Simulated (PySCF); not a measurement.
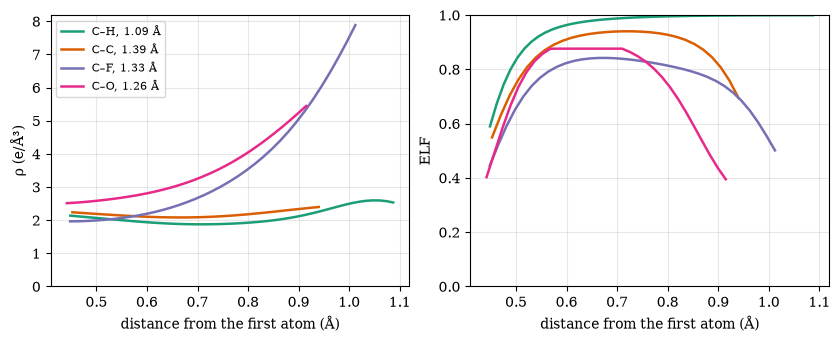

The picture shows: C4H3F3O2. Electron density and electron localisation function along straight lines between neighbouring atoms. The curves leave out the atomic cores.

Geometry: PBE0-D3(BJ)/def2-SVP.

Theory: PBE0/pcSseg-1, SCF density, gas phase, non-relativistic (PySCF 2.14.0).

Input file:

```
{"job": {"kind": "nmr", "xc": "PBE0", "basis": "pcSseg-1", "pop": false}, "charge": 0, "multiplicity": 1}
O      2.098528     1.231953     0.000931
C      1.951639     0.011290    -0.282934
C      0.690152    -0.611955    -0.255892
C     -0.367861     0.217297     0.106477
O     -0.211953     1.444329     0.391546
C     -1.802033    -0.296878     0.190006
F     -2.259427    -0.180209     1.431899
F     -1.878117    -1.578058    -0.164477
F     -2.589040     0.407295    -0.614209
H      2.855488    -0.559790    -0.556955
H      0.552398    -1.662165    -0.499928
H      0.960226     1.576892     0.253537
```

Command:

```sh
OMP_NUM_THREADS=1 python ens_run.py task.json out
```

What can be read from the curves?

C–H (1.09 Å): the density is about 2 e/Å³ at the midpoint; the ELF climbs to about 1 towards the hydrogen, as it does in any bond to H; a covalent bond by its length.
C–C (1.39 Å): the density is about 2.1 e/Å³ at the midpoint; the ELF peaks at about 0.95 between the atoms; localised, covalent bonding.
C–F (1.33 Å): the density is about 2.5 e/Å³ at the midpoint; the ELF peaks at about 0.85 between the atoms, as expected for a shared but strongly polarised pair.
C–O (1.26 Å): ρ is about 2.9 e/Å³ halfway; the ELF peaks at about 0.90 between the atoms (a polar covalent bond).

Run time: the PBE0/pcSseg-1 NMR shielding run behind this (12 atoms in its input) took 22 s on one thread of Arm Neoverse V1, with a peak memory of 0.77 GiB. The host was shared with other jobs.
